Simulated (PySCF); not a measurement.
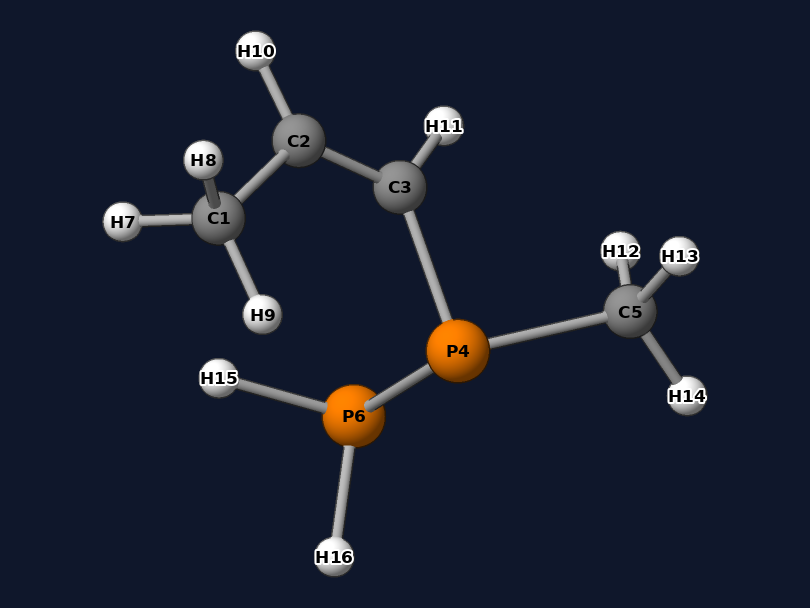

The questions are on isotropic NMR shieldings of the P atoms. Geometry: a distorted geometry made from a computed GFN2-xTB structure, not a minimum. Properties computed with GIAO PBE0/pcSseg-1 NMR shielding, non-relativistic, gas phase (PySCF 2.14.0).

Give the isotropic NMR shieldings of the P atoms atom by atom.

```csv
atom,σ (ppm)
P4,434.2
P6,449.1
```

Cost: the PBE0/pcSseg-1 NMR shielding run behind this (16 atoms in its input) took 17 s (wall time) on one thread of Arm Neoverse V2, with a peak memory of 0.74 GiB. The host was shared with other jobs.
